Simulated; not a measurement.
# InHCl₂: molecular dynamics (part 1 of 3)

InHCl₂, computed with RKS PBE/def2-mTZVP.

It belongs to a series of runs on one base structure; here: dynamics from the highest image of the converged band.

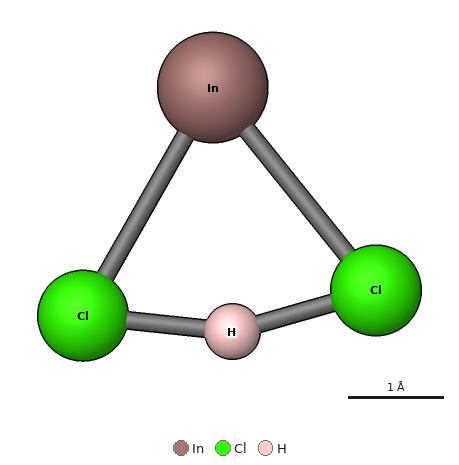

Figure 1. The starting structure (ball-and-stick view, seen on its broad side). Sticks mark near contacts. Bond lengths as drawn: Cl–H 1.58 to 1.60 Å and Cl–In 2.77 to 2.78 Å.

## The input
```yaml
crystal:
  periodic: [false, false, false]
  atoms:
    - { symbol: In, position_ang: [1.483927, 0.401149, -0.935163] }
    - { symbol: Cl, position_ang: [-1.143409, -0.508375, -1.052022] }
    - { symbol: H, position_ang: [-0.6644, -0.180272, 0.412729] }
    - { symbol: Cl, position_ang: [0.323982, 0.287498, 1.574458] }
basis:
  gaussian: { orbitals: def2-mTZVP }
hamiltonian:
  xc: pbe
md:
  timestep: 0.5
  n_steps: 200
  ensemble: nve
  temperature: 100.0
  initial_velocities: maxwell_boltzmann
  seed: 11558
```

Run on 2 threads of Arm Neoverse V1, 24 GiB of memory available, shared host.

Command:
```bash
dft run input.yaml --threads 2 --pin off --max-ram 3072MiB --backend cpu --events-out ev --progress --plain --runs-dir out
```

## Output
```
Engine: dft, aarch64-unknown-linux-gnu
Functional definition: PBE
  parameter kappa = 0.804
  parameter beta = 0.06672455060314922
  exchange = pbe_x(kappa = kappa, mu = beta*pi^2/3)
  correlation = pbe_c(beta = beta)
866 factors; their error is unknown
mean field evaluation 1: about -30227.1727 eV, gradient 2.0e1 eV
mean field evaluation 2: about -30224.3793 eV, gradient 3.7e1 eV
mean field evaluation 4: about -30228.3147 eV, gradient 1.4e0 eV
mean field evaluation 8: about -30228.3194 eV, gradient 2.7e-2 eV
mean field evaluation 16: about -30228.3045 eV, gradient 2.8e-5 eV
mean field -30228.30450007 eV, -1110.8697008968 hartree, gradient 2.8e-5 eV, S^2 0.000000; 0 other end points of the search recorded, 0 dependent functions left out
the calculation of the forces begins
reference -30228.30454057 eV, -1110.8697023854 hartree; 28, 28 occupied and 55, 55 virtual orbitals, 866 factors
md step     0: t =     0.00 fs  T =   100.0 K  F+E_penalty+E_count = -30228.30450007 eV  E_kin = 0.025852 eV  conserved = -30228.27864807 eV  (25 SCF iters)
these checks for a lower state are left out or cut short: starts, cluster_reference, orbital_swaps, neighbouring_geometries, increment
866 factors; their error is unknown
mean field -30228.30448697 eV, -1110.8697004155 hartree, gradient 7.7e-6 eV, S^2 0.000000; 0 other end points of the search recorded, 0 dependent functions left out
the calculation of the forces begins
reference -30228.30452747 eV, -1110.8697019036 hartree; 28, 28 occupied and 55, 55 virtual orbitals, 866 factors
md step     1: t =     0.50 fs  T =    99.9 K  F+E_penalty+E_count = -30228.30448697 eV  E_kin = 0.025839 eV  conserved = -30228.27864807 eV  (22 SCF iters)
[... from here on the SCF iterations and repeated set-up lines of each step are left out, up to the last step ...]
md step     2: t =     1.00 fs  T =    99.6 K  F+E_penalty+E_count = -30228.30440050 eV  E_kin = 0.025753 eV  conserved = -30228.27864798 eV  (22 SCF iters)
md step     3: t =     1.50 fs  T =    99.0 K  F+E_penalty+E_count = -30228.30424205 eV  E_kin = 0.025594 eV  conserved = -30228.27864781 eV  (23 SCF iters)
md step     4: t =     2.00 fs  T =    98.1 K  F+E_penalty+E_count = -30228.30401433 eV  E_kin = 0.025367 eV  conserved = -30228.27864752 eV  (22 SCF iters)
md step     5: t =     2.50 fs  T =    97.0 K  F+E_penalty+E_count = -30228.30372145 eV  E_kin = 0.025074 eV  conserved = -30228.27864719 eV  (22 SCF iters)
md step     6: t =     3.00 fs  T =    95.6 K  F+E_penalty+E_count = -30228.30336864 eV  E_kin = 0.024722 eV  conserved = -30228.27864679 eV  (22 SCF iters)
md step     7: t =     3.50 fs  T =    94.1 K  F+E_penalty+E_count = -30228.30296225 eV  E_kin = 0.024316 eV  conserved = -30228.27864633 eV  (22 SCF iters)
md step     8: t =     4.00 fs  T =    92.3 K  F+E_penalty+E_count = -30228.30250962 eV  E_kin = 0.023864 eV  conserved = -30228.27864583 eV  (19 SCF iters)
md step     9: t =     4.50 fs  T =    90.4 K  F+E_penalty+E_count = -30228.30201890 eV  E_kin = 0.023374 eV  conserved = -30228.27864530 eV  (19 SCF iters)
md step    10: t =     5.00 fs  T =    88.4 K  F+E_penalty+E_count = -30228.30149885 eV  E_kin = 0.022854 eV  conserved = -30228.27864475 eV  (19 SCF iters)
md step    11: t =     5.50 fs  T =    86.3 K  F+E_penalty+E_count = -30228.30095866 eV  E_kin = 0.022314 eV  conserved = -30228.27864418 eV  (18 SCF iters)
md step    12: t =     6.00 fs  T =    84.2 K  F+E_penalty+E_count = -30228.30040774 eV  E_kin = 0.021764 eV  conserved = -30228.27864363 eV  (19 SCF iters)
md step    13: t =     6.50 fs  T =    82.1 K  F+E_penalty+E_count = -30228.29985545 eV  E_kin = 0.021212 eV  conserved = -30228.27864308 eV  (19 SCF iters)
md step    14: t =     7.00 fs  T =    79.9 K  F+E_penalty+E_count = -30228.29931094 eV  E_kin = 0.020668 eV  conserved = -30228.27864255 eV  (19 SCF iters)
md step    15: t =     7.50 fs  T =    77.9 K  F+E_penalty+E_count = -30228.29878297 eV  E_kin = 0.020141 eV  conserved = -30228.27864205 eV  (19 SCF iters)
md step    16: t =     8.00 fs  T =    76.0 K  F+E_penalty+E_count = -30228.29827963 eV  E_kin = 0.019638 eV  conserved = -30228.27864160 eV  (19 SCF iters)
md step    17: t =     8.50 fs  T =    74.1 K  F+E_penalty+E_count = -30228.29780822 eV  E_kin = 0.019167 eV  conserved = -30228.27864121 eV  (19 SCF iters)
md step    18: t =     9.00 fs  T =    72.5 K  F+E_penalty+E_count = -30228.29737507 eV  E_kin = 0.018734 eV  conserved = -30228.27864089 eV  (19 SCF iters)
md step    19: t =     9.50 fs  T =    71.0 K  F+E_penalty+E_count = -30228.29698545 eV  E_kin = 0.018345 eV  conserved = -30228.27864064 eV  (22 SCF iters)
md step    20: t =    10.00 fs  T =    69.6 K  F+E_penalty+E_count = -30228.29664336 eV  E_kin = 0.018003 eV  conserved = -30228.27864045 eV  (22 SCF iters)
md step    21: t =    10.50 fs  T =    68.5 K  F+E_penalty+E_count = -30228.29635168 eV  E_kin = 0.017711 eV  conserved = -30228.27864035 eV  (22 SCF iters)
md step    22: t =    11.00 fs  T =    67.6 K  F+E_penalty+E_count = -30228.29611192 eV  E_kin = 0.017472 eV  conserved = -30228.27864035 eV  (22 SCF iters)
md step    23: t =    11.50 fs  T =    66.9 K  F+E_penalty+E_count = -30228.29592428 eV  E_kin = 0.017284 eV  conserved = -30228.27864042 eV  (22 SCF iters)
md step    24: t =    12.00 fs  T =    66.3 K  F+E_penalty+E_count = -30228.29578773 eV  E_kin = 0.017147 eV  conserved = -30228.27864057 eV  (26 SCF iters)
md step    25: t =    12.50 fs  T =    66.0 K  F+E_penalty+E_count = -30228.29570005 eV  E_kin = 0.017059 eV  conserved = -30228.27864078 eV  (22 SCF iters)
md step    26: t =    13.00 fs  T =    65.8 K  F+E_penalty+E_count = -30228.29565787 eV  E_kin = 0.017017 eV  conserved = -30228.27864105 eV  (22 SCF iters)
md step    27: t =    13.50 fs  T =    65.8 K  F+E_penalty+E_count = -30228.29565681 eV  E_kin = 0.017015 eV  conserved = -30228.27864138 eV  (22 SCF iters)
md step    28: t =    14.00 fs  T =    66.0 K  F+E_penalty+E_count = -30228.29569157 eV  E_kin = 0.017050 eV  conserved = -30228.27864169 eV  (22 SCF iters)
md step    29: t =    14.50 fs  T =    66.2 K  F+E_penalty+E_count = -30228.29575629 eV  E_kin = 0.017114 eV  conserved = -30228.27864210 eV  (22 SCF iters)
md step    30: t =    15.00 fs  T =    66.5 K  F+E_penalty+E_count = -30228.29584435 eV  E_kin = 0.017202 eV  conserved = -30228.27864254 eV  (22 SCF iters)
md step    31: t =    15.50 fs  T =    66.9 K  F+E_penalty+E_count = -30228.29594878 eV  E_kin = 0.017306 eV  conserved = -30228.27864299 eV  (22 SCF iters)
md step    32: t =    16.00 fs  T =    67.4 K  F+E_penalty+E_count = -30228.29606240 eV  E_kin = 0.017419 eV  conserved = -30228.27864345 eV  (22 SCF iters)
md step    33: t =    16.50 fs  T =    67.8 K  F+E_penalty+E_count = -30228.29617796 eV  E_kin = 0.017534 eV  conserved = -30228.27864390 eV  (26 SCF iters)
md step    34: t =    17.00 fs  T =    68.3 K  F+E_penalty+E_count = -30228.29628837 eV  E_kin = 0.017644 eV  conserved = -30228.27864434 eV  (26 SCF iters)
md step    35: t =    17.50 fs  T =    68.6 K  F+E_penalty+E_count = -30228.29638683 eV  E_kin = 0.017742 eV  conserved = -30228.27864477 eV  (26 SCF iters)
md step    36: t =    18.00 fs  T =    68.9 K  F+E_penalty+E_count = -30228.29646696 eV  E_kin = 0.017822 eV  conserved = -30228.27864514 eV  (26 SCF iters)
md step    37: t =    18.50 fs  T =    69.2 K  F+E_penalty+E_count = -30228.29652306 eV  E_kin = 0.017878 eV  conserved = -30228.27864547 eV  (26 SCF iters)
md step    38: t =    19.00 fs  T =    69.3 K  F+E_penalty+E_count = -30228.29655016 eV  E_kin = 0.017904 eV  conserved = -30228.27864574 eV  (26 SCF iters)
md step    39: t =    19.50 fs  T =    69.2 K  F+E_penalty+E_count = -30228.29654417 eV  E_kin = 0.017898 eV  conserved = -30228.27864595 eV  (26 SCF iters)
md step    40: t =    20.00 fs  T =    69.1 K  F+E_penalty+E_count = -30228.29650196 eV  E_kin = 0.017856 eV  conserved = -30228.27864610 eV  (26 SCF iters)
md step    41: t =    20.50 fs  T =    68.8 K  F+E_penalty+E_count = -30228.29642144 eV  E_kin = 0.017775 eV  conserved = -30228.27864614 eV  (26 SCF iters)
md step    42: t =    21.00 fs  T =    68.3 K  F+E_penalty+E_count = -30228.29630169 eV  E_kin = 0.017656 eV  conserved = -30228.27864614 eV  (26 SCF iters)
md step    43: t =    21.50 fs  T =    67.7 K  F+E_penalty+E_count = -30228.29614282 eV  E_kin = 0.017497 eV  conserved = -30228.27864608 eV  (26 SCF iters)
md step    44: t =    22.00 fs  T =    66.9 K  F+E_penalty+E_count = -30228.29594606 eV  E_kin = 0.017300 eV  conserved = -30228.27864594 eV  (28 SCF iters)
md step    45: t =    22.50 fs  T =    66.0 K  F+E_penalty+E_count = -30228.29571371 eV  E_kin = 0.017068 eV  conserved = -30228.27864574 eV  (28 SCF iters)
md step    46: t =    23.00 fs  T =    65.0 K  F+E_penalty+E_count = -30228.29544909 eV  E_kin = 0.016804 eV  conserved = -30228.27864552 eV  (26 SCF iters)
md step    47: t =    23.50 fs  T =    63.9 K  F+E_penalty+E_count = -30228.29515626 eV  E_kin = 0.016511 eV  conserved = -30228.27864521 eV  (22 SCF iters)
md step    48: t =    24.00 fs  T =    62.6 K  F+E_penalty+E_count = -30228.29484014 eV  E_kin = 0.016195 eV  conserved = -30228.27864484 eV  (22 SCF iters)
md step    49: t =    24.50 fs  T =    61.4 K  F+E_penalty+E_count = -30228.29450625 eV  E_kin = 0.015862 eV  conserved = -30228.27864447 eV  (22 SCF iters)
md step    50: t =    25.00 fs  T =    60.0 K  F+E_penalty+E_count = -30228.29416050 eV  E_kin = 0.015516 eV  conserved = -30228.27864407 eV  (22 SCF iters)
md step    51: t =    25.50 fs  T =    58.7 K  F+E_penalty+E_count = -30228.29380904 eV  E_kin = 0.015165 eV  conserved = -30228.27864368 eV  (22 SCF iters)
md step    52: t =    26.00 fs  T =    57.3 K  F+E_penalty+E_count = -30228.29345817 eV  E_kin = 0.014815 eV  conserved = -30228.27864333 eV  (22 SCF iters)
md step    53: t =    26.50 fs  T =    56.0 K  F+E_penalty+E_count = -30228.29311396 eV  E_kin = 0.014471 eV  conserved = -30228.27864295 eV  (22 SCF iters)
md step    54: t =    27.00 fs  T =    54.7 K  F+E_penalty+E_count = -30228.29278233 eV  E_kin = 0.014140 eV  conserved = -30228.27864260 eV  (22 SCF iters)
md step    55: t =    27.50 fs  T =    53.5 K  F+E_penalty+E_count = -30228.29246882 eV  E_kin = 0.013827 eV  conserved = -30228.27864229 eV  (22 SCF iters)
md step    56: t =    28.00 fs  T =    52.4 K  F+E_penalty+E_count = -30228.29217846 eV  E_kin = 0.013536 eV  conserved = -30228.27864200 eV  (22 SCF iters)
md step    57: t =    28.50 fs  T =    51.3 K  F+E_penalty+E_count = -30228.29191571 eV  E_kin = 0.013274 eV  conserved = -30228.27864176 eV  (22 SCF iters)
md step    58: t =    29.00 fs  T =    50.5 K  F+E_penalty+E_count = -30228.29168444 eV  E_kin = 0.013043 eV  conserved = -30228.27864156 eV  (22 SCF iters)
md step    59: t =    29.50 fs  T =    49.7 K  F+E_penalty+E_count = -30228.29148789 eV  E_kin = 0.012846 eV  conserved = -30228.27864140 eV  (21 SCF iters)
md step    60: t =    30.00 fs  T =    49.1 K  F+E_penalty+E_count = -30228.29132865 eV  E_kin = 0.012687 eV  conserved = -30228.27864128 eV  (19 SCF iters)
md step    61: t =    30.50 fs  T =    48.6 K  F+E_penalty+E_count = -30228.29120873 eV  E_kin = 0.012568 eV  conserved = -30228.27864119 eV  (19 SCF iters)
md step    62: t =    31.00 fs  T =    48.3 K  F+E_penalty+E_count = -30228.29112961 eV  E_kin = 0.012488 eV  conserved = -30228.27864114 eV  (18 SCF iters)
md step    63: t =    31.50 fs  T =    48.2 K  F+E_penalty+E_count = -30228.29109223 eV  E_kin = 0.012451 eV  conserved = -30228.27864112 eV  (18 SCF iters)
md step    64: t =    32.00 fs  T =    48.2 K  F+E_penalty+E_count = -30228.29109706 eV  E_kin = 0.012456 eV  conserved = -30228.27864112 eV  (19 SCF iters)
md step    65: t =    32.50 fs  T =    48.4 K  F+E_penalty+E_count = -30228.29114417 eV  E_kin = 0.012503 eV  conserved = -30228.27864115 eV  (19 SCF iters)
md step    66: t =    33.00 fs  T =    48.7 K  F+E_penalty+E_count = -30228.29123326 eV  E_kin = 0.012592 eV  conserved = -30228.27864119 eV  (19 SCF iters)
md step    67: t =    33.50 fs  T =    49.2 K  F+E_penalty+E_count = -30228.29136367 eV  E_kin = 0.012722 eV  conserved = -30228.27864126 eV  (19 SCF iters)
md step    68: t =    34.00 fs  T =    49.9 K  F+E_penalty+E_count = -30228.29153439 eV  E_kin = 0.012893 eV  conserved = -30228.27864134 eV  (19 SCF iters)
md step    69: t =    34.50 fs  T =    50.7 K  F+E_penalty+E_count = -30228.29174411 eV  E_kin = 0.013103 eV  conserved = -30228.27864144 eV  (19 SCF iters)
md step    70: t =    35.00 fs  T =    51.6 K  F+E_penalty+E_count = -30228.29199120 eV  E_kin = 0.013350 eV  conserved = -30228.27864156 eV  (19 SCF iters)
md step    71: t =    35.50 fs  T =    52.7 K  F+E_penalty+E_count = -30228.29227370 eV  E_kin = 0.013632 eV  conserved = -30228.27864170 eV  (19 SCF iters)
md step    72: t =    36.00 fs  T =    54.0 K  F+E_penalty+E_count = -30228.29258933 eV  E_kin = 0.013947 eV  conserved = -30228.27864186 eV  (26 SCF iters)
md step    73: t =    36.50 fs  T =    55.3 K  F+E_penalty+E_count = -30228.29293551 eV  E_kin = 0.014293 eV  conserved = -30228.27864204 eV  (19 SCF iters)
md step    74: t =    37.00 fs  T =    56.7 K  F+E_penalty+E_count = -30228.29330933 eV  E_kin = 0.014667 eV  conserved = -30228.27864224 eV  (19 SCF iters)
md step    75: t =    37.50 fs  T =    58.3 K  F+E_penalty+E_count = -30228.29370761 eV  E_kin = 0.015065 eV  conserved = -30228.27864245 eV  (20 SCF iters)
md step    76: t =    38.00 fs  T =    59.9 K  F+E_penalty+E_count = -30228.29412695 eV  E_kin = 0.015484 eV  conserved = -30228.27864268 eV  (19 SCF iters)
md step    77: t =    38.50 fs  T =    61.6 K  F+E_penalty+E_count = -30228.29456370 eV  E_kin = 0.015921 eV  conserved = -30228.27864292 eV  (19 SCF iters)
md step    78: t =    39.00 fs  T =    63.3 K  F+E_penalty+E_count = -30228.29501409 eV  E_kin = 0.016371 eV  conserved = -30228.27864316 eV  (19 SCF iters)
md step    79: t =    39.50 fs  T =    65.1 K  F+E_penalty+E_count = -30228.29547426 eV  E_kin = 0.016831 eV  conserved = -30228.27864342 eV  (19 SCF iters)
md step    80: t =    40.00 fs  T =    66.9 K  F+E_penalty+E_count = -30228.29594036 eV  E_kin = 0.017297 eV  conserved = -30228.27864367 eV  (19 SCF iters)
md step    81: t =    40.50 fs  T =    68.7 K  F+E_penalty+E_count = -30228.29640859 eV  E_kin = 0.017765 eV  conserved = -30228.27864391 eV  (19 SCF iters)
md step    82: t =    41.00 fs  T =    70.5 K  F+E_penalty+E_count = -30228.29687531 eV  E_kin = 0.018231 eV  conserved = -30228.27864414 eV  (19 SCF iters)
md step    83: t =    41.50 fs  T =    72.3 K  F+E_penalty+E_count = -30228.29733711 eV  E_kin = 0.018693 eV  conserved = -30228.27864436 eV  (19 SCF iters)
md step    84: t =    42.00 fs  T =    74.1 K  F+E_penalty+E_count = -30228.29779088 eV  E_kin = 0.019146 eV  conserved = -30228.27864455 eV  (19 SCF iters)
md step    85: t =    42.50 fs  T =    75.8 K  F+E_penalty+E_count = -30228.29823387 eV  E_kin = 0.019589 eV  conserved = -30228.27864473 eV  (19 SCF iters)
md step    86: t =    43.00 fs  T =    77.4 K  F+E_penalty+E_count = -30228.29866372 eV  E_kin = 0.020019 eV  conserved = -30228.27864485 eV  (19 SCF iters)
md step    87: t =    43.50 fs  T =    79.0 K  F+E_penalty+E_count = -30228.29907860 eV  E_kin = 0.020434 eV  conserved = -30228.27864495 eV  (22 SCF iters)
md step    88: t =    44.00 fs  T =    80.6 K  F+E_penalty+E_count = -30228.29947708 eV  E_kin = 0.020832 eV  conserved = -30228.27864500 eV  (22 SCF iters)
md step    89: t =    44.50 fs  T =    82.1 K  F+E_penalty+E_count = -30228.29985823 eV  E_kin = 0.021213 eV  conserved = -30228.27864502 eV  (22 SCF iters)
md step    90: t =    45.00 fs  T =    83.5 K  F+E_penalty+E_count = -30228.30022165 eV  E_kin = 0.021577 eV  conserved = -30228.27864504 eV  (22 SCF iters)
```

The PBE/def2-mTZVP dynamics run behind this (4 atoms in its input) took 3.6 min of wall time on 2 threads of Arm Neoverse V1. The machine was shared, so the time is rough. The program was a development build.
